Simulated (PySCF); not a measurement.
## Electronic structure of C$_{2}$H$_{5}$F$_{2}$OSi$_{2}$ (doublet) in real space

```yaml
atoms:
  - { symbol: F, position_ang: [-0.1915, -1.9946, -0.7436] }
  - { symbol: C, position_ang: [-0.2036, -1.0178, 0.2534] }
  - { symbol: C, position_ang: [-1.2747, 0.0128, -0.0893] }
  - { symbol: Si, position_ang: [-0.4207, 1.3930, -1.1190] }
  - { symbol: F, position_ang: [-0.7322, 2.8114, -0.3893] }
  - { symbol: O, position_ang: [1.1446, 1.1062, -0.7142] }
  - { symbol: Si, position_ang: [1.5281, -0.1555, 0.2439] }
  - { symbol: H, position_ang: [-0.4636, -1.5598, 1.1683] }
  - { symbol: H, position_ang: [-1.6417, 0.4716, 0.8302] }
  - { symbol: H, position_ang: [-2.1168, -0.4711, -0.5798] }
  - { symbol: H, position_ang: [1.8566, 0.3544, 1.5686] }
  - { symbol: H, position_ang: [2.5167, -0.9512, -0.4553] }
```

Geometry: GFN2-xTB.

Method: UKS B3LYP, pcH-1 on C F H O Si, non-relativistic, mean-field spin-orbit, GIAO in PySCF.

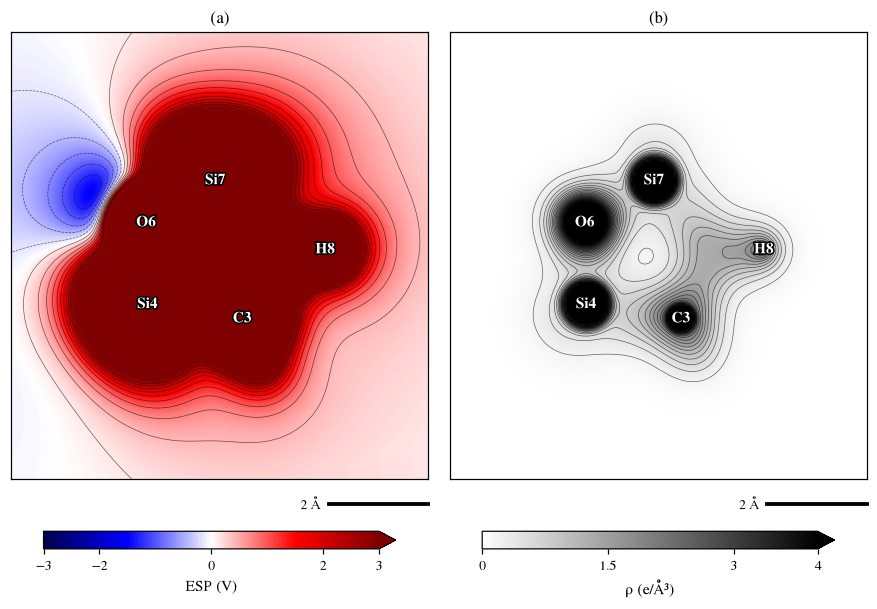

Figure 1. (a) molecular electrostatic potential; (b) electron density on the plane of atoms C3, Si4 and O6.

Read the bonding off the picture.

Answer. The section cuts through C, Si, O and H sites. Si–O (1.63 Å): ρ at the midpoint is about 1.2 e/Å³. C–Si (1.92 Å): the density is about 0.9 e/Å³ at the midpoint. In this plane, outside the dense part of the molecule, the potential is most negative (−1.5 V) near O6.

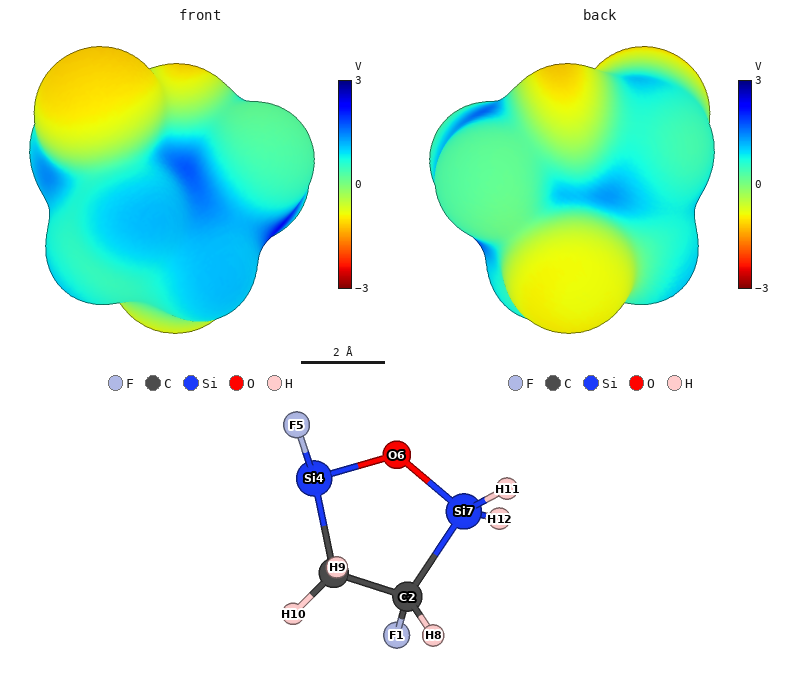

Figure 2. The electrostatic potential painted on the density surface at 0.002 e/bohr³, seen from the front and from behind; the colour scale runs from red (negative) to blue (positive). The bare structure is drawn below in the same view.

Where is the surface potential most negative and most positive?

Answer. The most negative region (about −1.1 V) lies over F5 and O6, the most positive (about +2.0 V) over Si7.

Timing: the PySCF run behind this (12 atoms in its input) needed 2 min of wall time on one thread of Intel Xeon at 2.5 GHz, with a peak memory of 0.95 GiB. The host was shared with other jobs, which can slow a run.
